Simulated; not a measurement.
**C2H8BFSSi: density, localisation and related maps**

Input

```
crystal:
  periodic: [false, false, false]
  atoms:
    - { symbol: C, position_ang: [0.1682, -2.1815, 0.0754] }
    - { symbol: B, position_ang: [0.6428, -0.6415, 0.1411] }
    - { symbol: F, position_ang: [2.0351, -0.3845, 0.0447] }
    - { symbol: C, position_ang: [-0.2918, 0.5896, 0.324] }
    - { symbol: Si, position_ang: [-0.2317, 1.7261, -1.1532] }
    - { symbol: S, position_ang: [0.0346, 1.5047, 1.847] }
    - { symbol: H, position_ang: [0.4508, -2.5793, -0.9021] }
    - { symbol: H, position_ang: [-0.9477, -2.1507, 0.1403] }
    - { symbol: H, position_ang: [0.5679, -2.708, 0.9346] }
    - { symbol: H, position_ang: [-1.408, 0.2097, 0.4135] }
    - { symbol: H, position_ang: [-0.5748, 1.003, -2.347] }
    - { symbol: H, position_ang: [1.1558, 2.2674, -1.2124] }
    - { symbol: H, position_ang: [-1.2238, 2.8762, -0.979] }
    - { symbol: H, position_ang: [-0.3904, 0.4396, 2.7018] }
basis:
  gaussian: { orbitals: def2-SVP }
hamiltonian:
  xc: pbe
relax:
  f_tol: 0.015
  max_steps: 40
output:
  orbitals: {}
```

Command:

```sh
dft run input.yaml --threads 2 --pin off --max-ram 3072MiB --backend cpu --events-out ev --progress --plain --runs-dir out
```

The fields are those of the run's last geometry, not of the input's.

Theory: RKS PBE/def2-SVP.

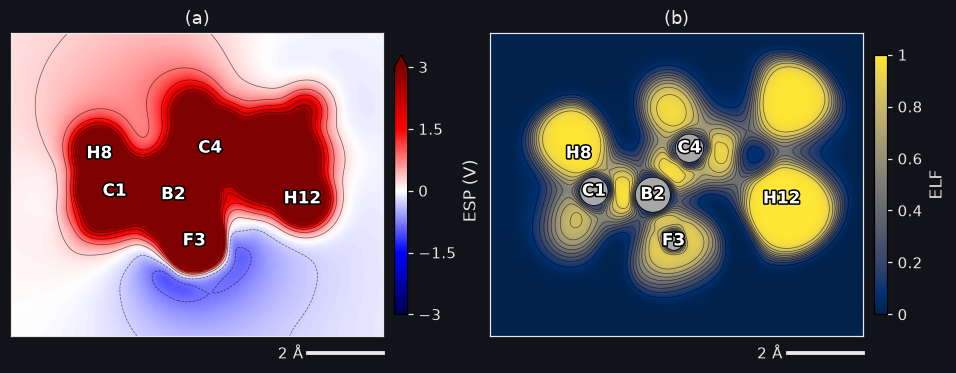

Figure 1. (a) electrostatic potential; (b) electron localisation function on the plane of atoms C1, B2 and F3. Grey discs cover the atomic cores in the ELF map.

Describe what can be read from this map.

Answer. The section cuts through C, B, F and H sites.
B–F (1.35 Å): the ELF peaks at about 0.85 between the atoms: a shared but strongly polarised pair.
C–B (1.58 Å): the ELF peaks at about 1 between the atoms: localised, covalent bonding.
C–H (1.11 Å): the ELF climbs to about 1 towards the hydrogen, as it does in any bond to H (an ordinary covalent bond to hydrogen).
The ELF also peaks beside F3, away from the bonds: lone-pair regions.
In this plane, outside the dense part of the molecule, the potential is most negative (−1.0 V) near F3.

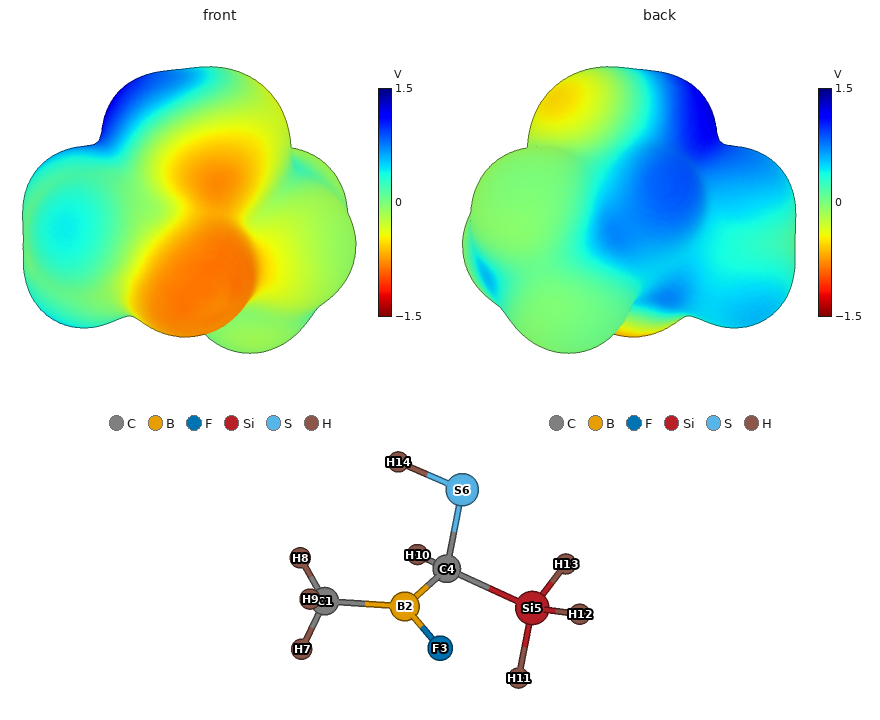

Figure 2. The molecular electrostatic potential painted on the density surface at 0.001 e/bohr³, seen from the front and from behind; the colour scale runs from red (negative) to blue (positive). The bare structure is drawn below in the same view.

Which sites attract a positive test charge, and which a negative one?

Answer. A positive charge is drawn to the negative regions and a negative charge to the positive ones. The most negative region (about −0.9 V) lies over F3, the most positive (about +1.2 V) over H14.

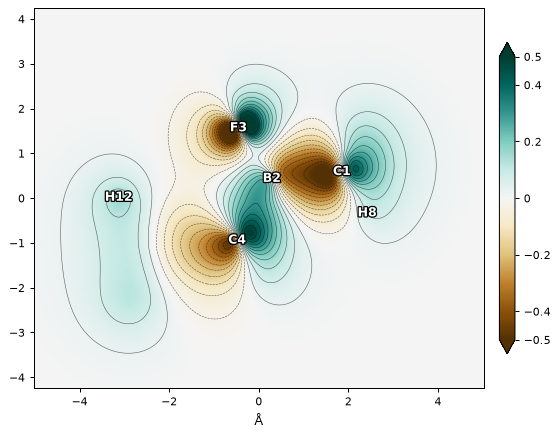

Figure 3. The HOMO−1 on the plane of atoms F3, B2 and C4 (values in Å⁻³ᐟ²; the overall sign is arbitrary).

What is the character of this orbital?

Answer. Its weight (Hirshfeld) is mainly on C1 (about 20 %), S6 (about 20 %), C4 (about 15 %), F3 (about 10 %), B2 (about 10 %) and Si5 (about 10 %). Its energy is −7.28 eV.

The PBE/def2-SVP relaxation behind this (14 atoms in its input) took 56 s of wall time on 2 threads of Intel Xeon Platinum 8488C (Sapphire Rapids), with a peak memory of 0.21 GiB. The host was shared, and the program was a development build.
